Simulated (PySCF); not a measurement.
# Molecular dynamics, with input and output: SiHClO

- system: SiHClO
- method: HF/DZVP2, RHF (PySCF 2.14.0)

The geometry comes from this level: PBE0-D4/def2-TZVP.

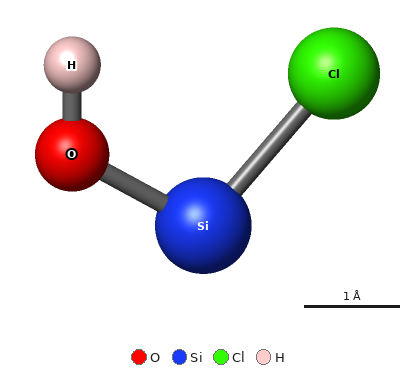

Figure 1. The input geometry (ball-and-stick view, seen at a tilt). Bond lengths as drawn: Cl–Si 2.11 Å, H–O 0.96 Å and O–Si 1.64 Å.

Input (calc.py)
```python
# O[Si]Cl
import numpy
import pyscf.grad
from pyscf import gto, scf
from ase import units
from ase.md.velocitydistribution import MaxwellBoltzmannDistribution, Stationary, ZeroRotation
from ase.md.verlet import VelocityVerlet
from pyscf.pbc.tools.pyscf_ase import PySCF, ase_atoms_to_pyscf
from ase.io import read

atoms = read('mol.xyz')

system = gto.Mole()
system.atom = ase_atoms_to_pyscf(atoms)
system.max_memory = 1860
system.basis = 'dzvp2'
system.charge = 0
system.verbose = 0
system.build()

hf = scf.RHF(system)
hf = hf.density_fit(auxbasis='aug-cc-pvtz-jkfit')
atoms.calc = PySCF(method=hf)

e_ev = atoms.get_potential_energy()
print('energy %.6f eV' % e_ev)
rng = numpy.random.RandomState(335)
MaxwellBoltzmannDistribution(atoms, temperature_K=500, rng=rng)
Stationary(atoms)
ZeroRotation(atoms)
dyn = VelocityVerlet(atoms, 0.5 * units.fs, trajectory='md.traj', logfile='-')
dyn.run(15)
print(atoms.get_positions().round(5))
```

File mol.xyz
```
4

O     -0.911800     0.450200    -0.308700
Si    -0.434200    -0.789700     0.647000
Cl     1.662300    -0.701000     0.421400
H     -0.260800     0.980400    -0.780000
```

Run on 1 thread of Intel Xeon @ 2.50GHz (Skylake/Cascade Lake), 64 GiB of memory available, shared host.

Command:
```bash
OMP_NUM_THREADS=1 python calc.py
```

What the program printed
```
energy -22419.487972 eV
Time[ps]      Etot[eV]     Epot[eV]     Ekin[eV]    T[K]
0.0000      -22419.2589  -22419.4880       0.2291   443.1
0.0005      -22419.2578  -22419.4615       0.2037   393.9
0.0010      -22419.2568  -22419.4303       0.1735   335.5
0.0015      -22419.2563  -22419.4097       0.1535   296.8
0.0020      -22419.2562  -22419.4085       0.1523   294.6
0.0025      -22419.2568  -22419.4270       0.1703   329.3
0.0030      -22419.2577  -22419.4568       0.1990   385.0
0.0035      -22419.2588  -22419.4827       0.2239   433.0
0.0040      -22419.2595  -22419.4883       0.2288   442.5
0.0045      -22419.2590  -22419.4651       0.2061   398.6
0.0050      -22419.2573  -22419.4221       0.1648   318.7
0.0055      -22419.2557  -22419.3855       0.1298   251.0
0.0060      -22419.2557  -22419.3792       0.1235   238.8
0.0065      -22419.2574  -22419.4031       0.1458   281.9
0.0070      -22419.2590  -22419.4330       0.1741   336.6
0.0075      -22419.2594  -22419.4436       0.1842   356.2
[[-0.87182  0.45471 -0.32793]
 [-0.47605 -0.80957  0.6701 ]
 [ 1.67901 -0.69074  0.41032]
 [-0.31705  1.10141 -0.72872]]
```

Trajectory as extended XYZ (Å, eV, eV/Å), 16 frames, from step=0 to step=15
```
4
Properties=species:S:1:pos:R:3:forces:R:3 step=0 time_fs=0.0 energy=-22419.48797
O    -0.9118    0.4502   -0.3087    1.0024   0.4175  -0.4065
Si   -0.4342   -0.7897    0.6470   -0.4452   0.0116   0.0232
Cl    1.6623   -0.7010    0.4214    0.2447   0.0618  -0.0673
H    -0.2608    0.9804   -0.7800   -0.8020  -0.4909   0.4506
4
Properties=species:S:1:pos:R:3:forces:R:3 step=1 time_fs=0.5 energy=-22419.46146
O    -0.9101    0.4502   -0.3098    1.5790   0.9322  -0.8212
Si   -0.4370   -0.7913    0.6488   -0.3652   0.0983  -0.0608
Cl    1.6634   -0.7003    0.4206    0.1957   0.0444  -0.0458
H    -0.2513    1.0005   -0.7863   -1.4095  -1.0748   0.9278
4
Properties=species:S:1:pos:R:3:forces:R:3 step=2 time_fs=1.0 energy=-22419.43028
O    -0.9081    0.4504   -0.3110    1.9338   1.2719  -1.0680
Si   -0.4397   -0.7929    0.6506   -0.2874   0.1860  -0.1448
Cl    1.6646   -0.6996    0.4199    0.1455   0.0274  -0.0248
H    -0.2452    1.0180   -0.7903   -1.7918  -1.4854   1.2376
4
Properties=species:S:1:pos:R:3:forces:R:3 step=3 time_fs=1.5 energy=-22419.40970
O    -0.9058    0.4508   -0.3123    2.0789   1.4318  -1.1545
Si   -0.4425   -0.7945    0.6524   -0.2128   0.2754  -0.2293
Cl    1.6657   -0.6989    0.4191    0.0939   0.0112  -0.0042
H    -0.2433    1.0320   -0.7914   -1.9601  -1.7184   1.3880
4
Properties=species:S:1:pos:R:3:forces:R:3 step=4 time_fs=2.0 energy=-22419.40854
O    -0.9033    0.4513   -0.3139    2.0286   1.4117  -1.0904
Si   -0.4454   -0.7961    0.6541   -0.1418   0.3666  -0.3147
Cl    1.6669   -0.6982    0.4184    0.0413  -0.0044   0.0158
H    -0.2461    1.0418   -0.7892   -1.9281  -1.7739   1.3893
4
Properties=species:S:1:pos:R:3:forces:R:3 step=5 time_fs=2.5 energy=-22419.42704
O    -0.9004    0.4521   -0.3156    1.7867   1.2037  -0.8790
Si   -0.4482   -0.7976    0.6559   -0.0743   0.4593  -0.4011
Cl    1.6680   -0.6975    0.4176   -0.0124  -0.0193   0.0354
H    -0.2536    1.0474   -0.7837   -1.7000  -1.6438   1.2447
4
Properties=species:S:1:pos:R:3:forces:R:3 step=6 time_fs=3.0 energy=-22419.45679
O    -0.8972    0.4531   -0.3174    1.3471   0.7919  -0.5170
Si   -0.4511   -0.7991    0.6575   -0.0098   0.5534  -0.4883
Cl    1.6692   -0.6968    0.4168   -0.0667  -0.0336   0.0546
H    -0.2651    1.0491   -0.7752   -1.2706  -1.3117   0.9507
4
Properties=species:S:1:pos:R:3:forces:R:3 step=7 time_fs=3.5 energy=-22419.48271
O    -0.8939    0.4542   -0.3193    0.7062   0.1622  -0.0040
Si   -0.4539   -0.8006    0.6592    0.0525   0.6476  -0.5756
Cl    1.6704   -0.6961    0.4161   -0.1212  -0.0474   0.0734
H    -0.2797    1.0477   -0.7644   -0.6375  -0.7625   0.5062
4
Properties=species:S:1:pos:R:3:forces:R:3 step=8 time_fs=4.0 energy=-22419.48831
O    -0.8904    0.4553   -0.3212   -0.1113  -0.6716   0.6384
Si   -0.4567   -0.8020    0.6608    0.1137   0.7405  -0.6619
Cl    1.6715   -0.6954    0.4153   -0.1751  -0.0609   0.0921
H    -0.2958    1.0444   -0.7523    0.1727  -0.0080  -0.0686
4
Properties=species:S:1:pos:R:3:forces:R:3 step=9 time_fs=4.5 energy=-22419.46508
O    -0.8870    0.4563   -0.3230   -1.0160  -1.6269   1.3400
Si   -0.4596   -0.8033    0.6624    0.1751   0.8292  -0.7449
Cl    1.6726   -0.6947    0.4146   -0.2274  -0.0744   0.1107
H    -0.3115    1.0411   -0.7405    1.0683   0.8721  -0.7058
4
Properties=species:S:1:pos:R:3:forces:R:3 step=10 time_fs=5.0 energy=-22419.42214
O    -0.8837    0.4571   -0.3246   -1.8309  -2.5201   1.9656
Si   -0.4624   -0.8045    0.6638    0.2379   0.9100  -0.8215
Cl    1.6738   -0.6940    0.4138   -0.2766  -0.0880   0.1292
H    -0.3246    1.0398   -0.7303    1.8696   1.6980  -1.2733
4
Properties=species:S:1:pos:R:3:forces:R:3 step=11 time_fs=5.5 energy=-22419.38548
O    -0.8807    0.4575   -0.3260   -2.3286  -3.0947   2.3437
Si   -0.4652   -0.8057    0.6653    0.3028   0.9791  -0.8883
Cl    1.6749   -0.6934    0.4131   -0.3212  -0.1018   0.1475
H    -0.3332    1.0427   -0.7232    2.3469   2.2174  -1.6030
4
Properties=species:S:1:pos:R:3:forces:R:3 step=12 time_fs=6.0 energy=-22419.37922
O    -0.8780    0.4574   -0.3269   -2.3475  -3.1431   2.3529
Si   -0.4680   -0.8068    0.6666    0.3703   1.0333  -0.9426
Cl    1.6759   -0.6927    0.4124   -0.3602  -0.1160   0.1657
H    -0.3363    1.0508   -0.7199    2.3374   2.2258  -1.5759
4
Properties=species:S:1:pos:R:3:forces:R:3 step=13 time_fs=6.5 energy=-22419.40312
O    -0.8757    0.4569   -0.3275   -1.9044  -2.6460   2.0060
Si   -0.4707   -0.8078    0.6678    0.4397   1.0719  -0.9837
Cl    1.6770   -0.6920    0.4117   -0.3938  -0.1303   0.1834
H    -0.3337    1.0643   -0.7204    1.8585   1.7044  -1.2058
4
Properties=species:S:1:pos:R:3:forces:R:3 step=14 time_fs=7.0 energy=-22419.43304
O    -0.8737    0.4559   -0.3278   -1.1824  -1.7849   1.4414
Si   -0.4734   -0.8087    0.6690    0.5099   1.0965  -1.0125
Cl    1.6780   -0.6914    0.4110   -0.4229  -0.1444   0.2005
H    -0.3267    1.0819   -0.7238    1.0954   0.8328  -0.6293
4
Properties=species:S:1:pos:R:3:forces:R:3 step=15 time_fs=7.5 energy=-22419.44358
O    -0.8718    0.4547   -0.3279   -0.4072  -0.8152   0.8303
Si   -0.4761   -0.8096    0.6701    0.5794   1.1102  -1.0318
Cl    1.6790   -0.6907    0.4103   -0.4487  -0.1581   0.2168
H    -0.3171    1.1014   -0.7287    0.2765  -0.1370  -0.0153
```

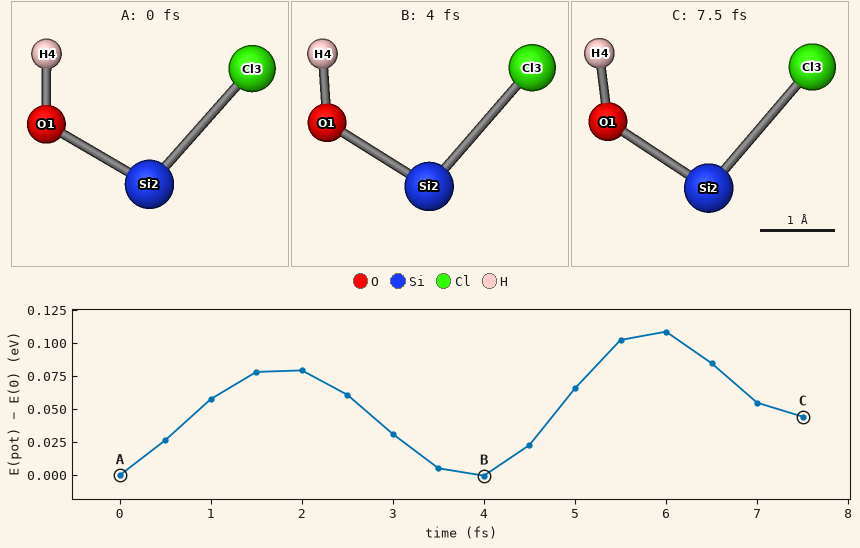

Figure 2. Frames of the molecular dynamics (ball-and-stick, seen on its broad side) above the curves, on which the letters mark them. The trajectory kept here has 16 frames over 7.5 fs. The potential energy ends 0.044 eV above its first value. After an unweighted best fit of the last frame on the first, the root-mean-square displacement is 0.06 Å.

Key numbers

- outcome: finished
- trajectory: 16 frames kept, 7.5 fs
- basis functions (step not recorded): 55
- wall time: 13 s
- peak memory: 0.17 GiB

So short a trajectory is not equilibrated.
